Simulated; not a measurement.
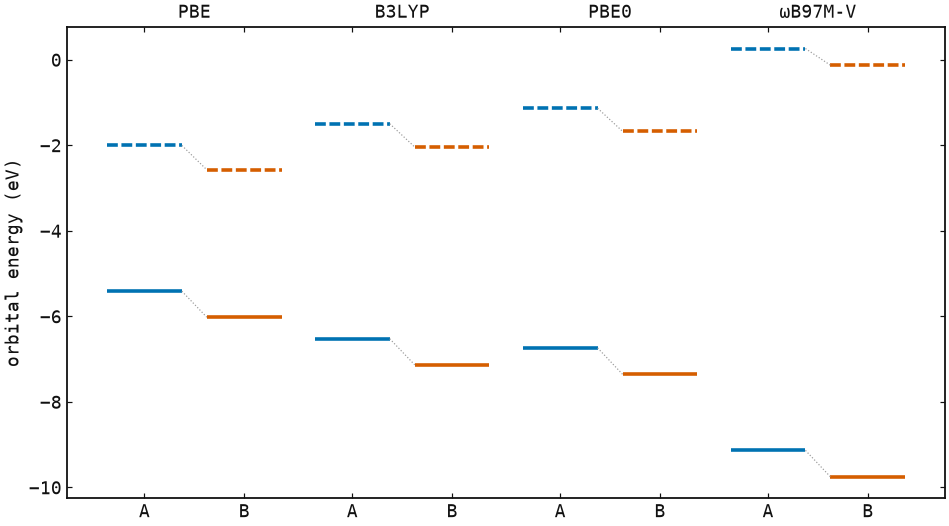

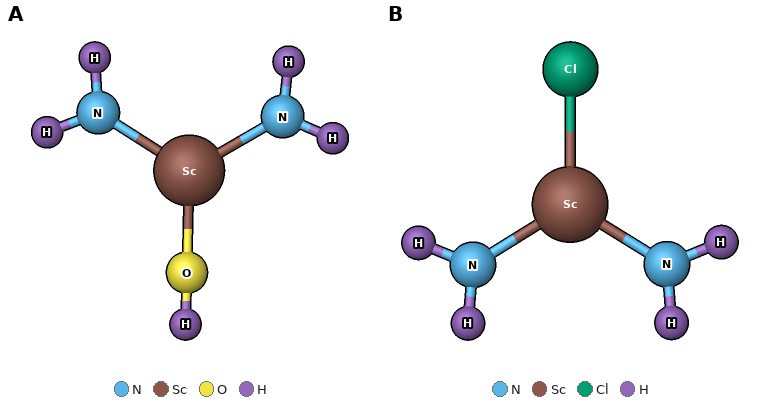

One change: A, ScN₂H₅O (SMILES [NH2][Sc]([NH2])[OH]), becomes B, ScN₂H₄Cl (SMILES [NH2][Sc]([NH2])[Cl]). OH on Sc is replaced by Cl. HOMO (solid) and LUMO (dashed) computed in def2-TZVPP at PBE0-D4/def2-TZVP geometries, both minima by their frequencies, gas phase. Empty levels above zero depend strongly on the basis.

> What does the change do to HOMO and LUMO?

PBE: the HOMO falls by 0.61 eV, the LUMO falls by 0.57 eV, and the separation goes from 3.41 to 3.45 eV. B3LYP: the HOMO falls by 0.61 eV, the LUMO falls by 0.54 eV, and the separation goes from 5.03 to 5.09 eV. PBE0: the HOMO falls by 0.62 eV, the LUMO falls by 0.54 eV, and the separation goes from 5.61 to 5.68 eV. ωB97M-V: the HOMO falls by 0.62 eV, the LUMO falls by 0.39 eV, and the separation goes from 9.40 to 9.63 eV.

> Do the functionals agree on the effect?

They agree on the direction for both levels; the HOMO shift lies between −0.62 and −0.61 eV and the LUMO shift between −0.57 and −0.39 eV, while the separations themselves differ by up to 6.2 eV between functionals.
